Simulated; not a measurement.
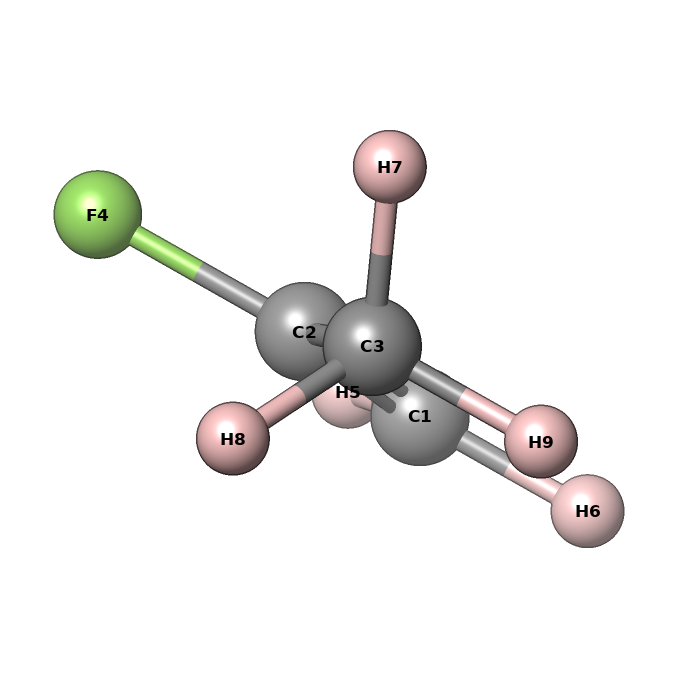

C2 lies behind C3. The molecule seen a little off the C3–C2 bond, C3 in front. Distant atoms are faded towards the background colour. The computed structure is the end point of a PBE-D4/def2-SVP optimisation. No frequency run is at hand to confirm it as a minimum.

**What is the torsion angle H7–C3–C2–F4? The sign is positive where the front bond must turn clockwise to cover the back bond.**

−59°, synclinal (gauche).

Time and hardware: the calculation behind this (9 atoms in its input) needed 4.3 s on 4 threads of Arm Neoverse V1. The host was shared, so the time is rough. The program was a development build.
